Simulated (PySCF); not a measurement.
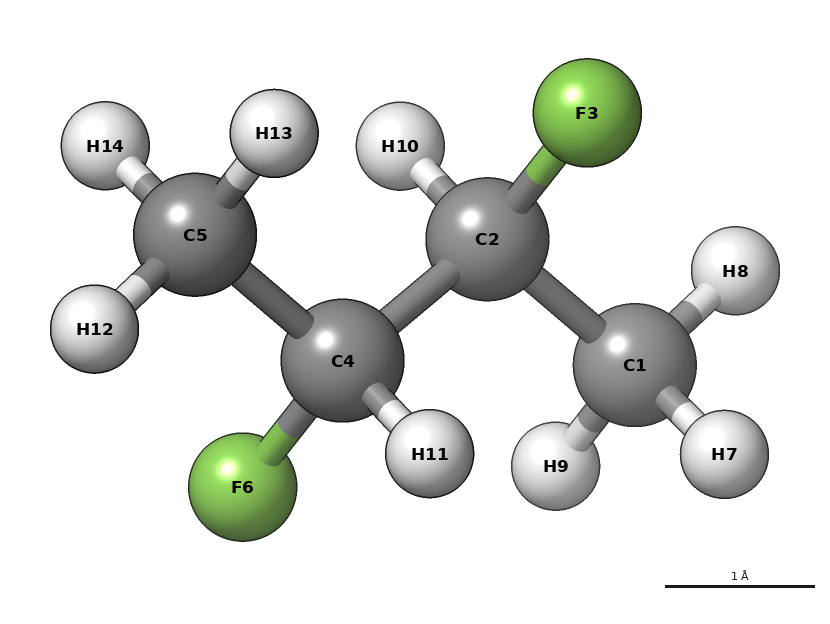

Orthographic view with a scale bar. The geometry was computed by an optimisation with PBE0-D3(BJ)/def2-SVP. No frequency run is at hand to confirm it as a minimum.

Reconstruct the coordinates (Å) as seen: x to the right, y up, z towards the viewer, origin at the mean of the atomic positions.

```xyz
14
C4H8F2
C    1.48  -0.44  -1.18
C    0.49   0.41  -0.42
F    1.16   1.26   0.44
C   -0.49  -0.41   0.42
C   -1.48   0.44   1.18
F   -1.16  -1.26  -0.44
H    2.08  -1.04  -0.48
H    2.16   0.20  -1.77
H    0.95  -1.12  -1.86
H   -0.10   1.03  -1.12
H    0.10  -1.03   1.12
H   -2.15  -0.20   1.77
H   -0.95   1.12   1.85
H   -2.08   1.04   0.48
```

Run time: the PBE0-D3(BJ)/def2-SVP geometry optimisation behind this (14 atoms in its input) took 27 s (wall time) on one thread (processor not recorded).
